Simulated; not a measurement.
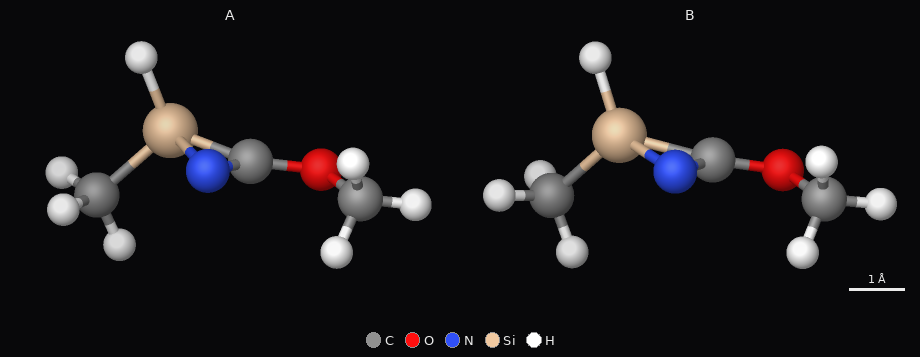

Two geometries of C3H7NOSi (coarse preliminary run), drawn at one scale. One is the start of a relaxation, the other its converged end. A ball-and-stick model, seen at a tilt.

Computed with RKS PBE-D4/def2-SVP. Settings: force threshold 0.03 eV/Å; at most 200 steps.

Q: Which of the two is the end point?

A: Structure B is the relaxed one. The start comes from a force field. Over 10 accepted moves (11 points after the start) the energy falls by 0.856 eV. The largest force component goes from 5.5 to 0.024 eV/Å. The line search rejected the trial step at point 3 of the run, counted from 0. An H atom moves most after the best rigid fit: 0.65 Å. By element the largest moves are H 0.65 Å, Si 0.47 Å, N 0.22 Å, C 0.11 Å, O 0.05 Å. Some distances before and after: C–N 1.210 → 1.299 Å, C–Si 1.727 → 1.798 Å, N–Si 1.892 → 1.829 Å, C–H 1.047 → 1.104 Å. Bond angles that change, for instance: N–Si–C 101.2° → 119.7°, N–Si–H 102.0° → 117.2°, O–C–Si 143.8° → 158.5°. The run took 18 s on 4 threads of Arm Neoverse V1, with other jobs on the host.
